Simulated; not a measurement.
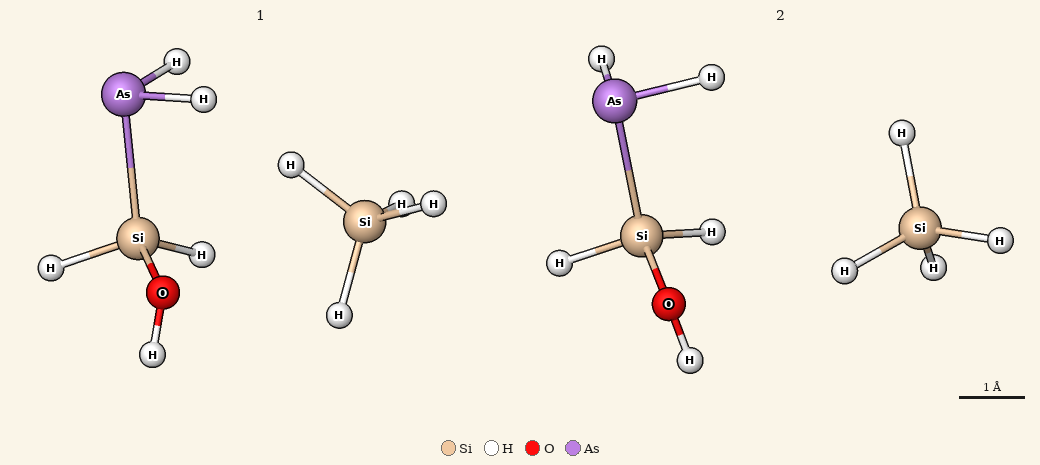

Two geometries of Si₂AsH₉O, drawn at one scale. One is the start of a relaxation, the other its converged end. The picture is a ball-and-stick view, seen face on.

These are results of RKS PBE/def2-SVP, not measurements. Set-up: no spin polarisation; force threshold 0.03 eV/Å; at most 50 steps.

### Which of the two is the end point?

Structure 2 is the relaxed one. The run was meant to prepare an end point of a later path (reaction) calculation, from a guessed geometry; whether the relaxed structure still is that end point isn't judged here. The largest moves after the best rigid fit, 1.51 Å, are those of H atoms. By element the largest moves are H 1.51 Å, As 0.62 Å, Si 0.57 Å, O 0.35 Å. Among the contacts that change: As–Si 2.323 → 2.379 Å, H–Si 1.455 → 1.504 Å, As–H 1.534 → 1.542 Å, H–Si 1.509 → 1.503 Å. Bond angles that change, for instance: Si–As–H 93.4° → 89.5°, H–Si–H 111.7° → 109.4°, Si–O–H 113.3° → 115.5°. Among other motions, groups turn about As–Si by about 45°, O–Si by about 25°. The energy falls by 0.277 eV in 22 accepted moves (24 points after the start). The largest force component goes from 1.1 to 0.023 eV/Å. The line search rejected the trial steps at points 11, 18 of the run, counted from 0. The forces were under the threshold at step 20 (counted from 0), but the run went on from there.

Timing: the PBE/def2-SVP relaxation behind this (13 atoms in its input) took 61 s of wall time on 4 threads of Arm Neoverse N1, with a peak memory of 0.19 GiB. The command was `dft run input.yaml --threads 4 --pin off --max-ram 5120MiB --backend cpu --events-out ev --progress --plain --runs-dir out`. The host was shared, so the time is rough. The program was a development build.
